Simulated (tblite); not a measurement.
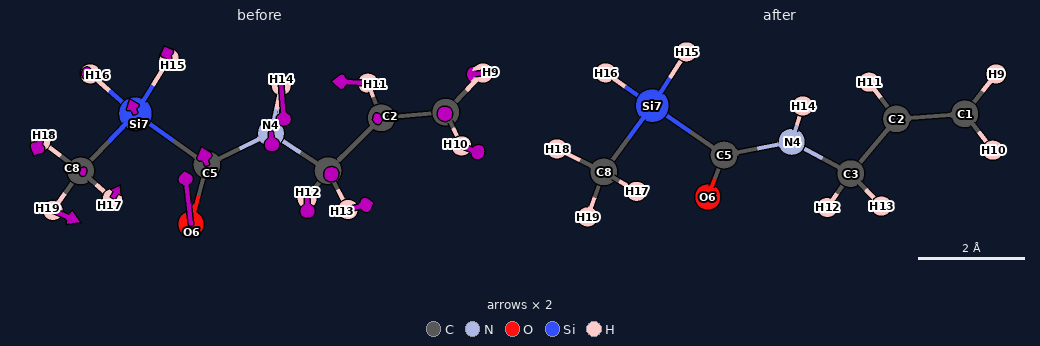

The structure of C$_{5}$H$_{11}$NOSi before (left) and after (right) a relaxation, at one scale. The purple arrows give the displacements, magnified 2 times.

Style: ball-and-stick. Shown at a tilt.

Level of theory: GFN2-xTB geometry optimisation, gas phase (tblite). 

> What changed between the two?

Over 81 geometry steps the energy falls by 0.236 eV. The atom that moves furthest after the best rigid fit is O6 (0.82 Å). By element the largest moves are O 0.82 Å, H 0.80 Å, N 0.42 Å, C 0.35 Å, Si 0.19 Å. Near-neighbour distances that change, for instance: Si7–C8 1.846 → 1.895 Å, C1–C2 1.357 → 1.320 Å, Si7–H15 1.499 → 1.474 Å, N4–C5 1.374 → 1.351 Å. Bond angles that change, for instance: H15–Si7–H16 104.8° → 110.6°, C5–Si7–C8 112.4° → 107.9°, C5–Si7–H16 111.7° → 107.4°. Among other motions, groups turn about C3–N4 by about 40°, C5–Si7 by about 35°. Cost: 0.62 s on 1 thread of Arm Neoverse V1 (shared host).
